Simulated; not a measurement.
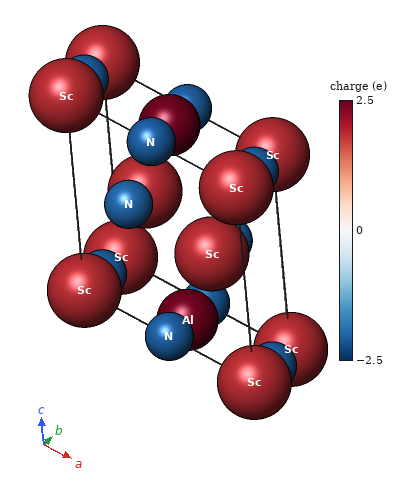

A spheres-only rendering, viewed slightly off an axis. The wireframe shows the cell (the run's own, in a reduced setting). The atoms of this Sc3AlN4 cell are coloured by their Bader charge.

Calculation details: unnamed code, DFT PBE, scalar-relativistic, plane waves, PAW; a kinetic-energy cutoff of 420 eV, k-points about 0.17 Å⁻¹ apart, Gaussian smearing of 0.02 eV, no spin polarisation.

> Interpret the colouring.

Most positive: Al; most negative: N. Charges: about Sc +1.8 e; Al +2.4 e; N -2.0 to -1.9 e.

It goes back to a structure type filled with these elements by a generator (whether the compound takes this form wasn't checked). Earlier steps of the study may have refined or changed the cell and positions. It was the input of a calculation with the program.

Timing: the PBE single point behind this (8 atoms in its input) took 3.4 min of wall time on one thread of Intel Xeon at 2.7 GHz, with a peak memory of 1.3 GiB. The host was shared with other jobs. The program was a development build.
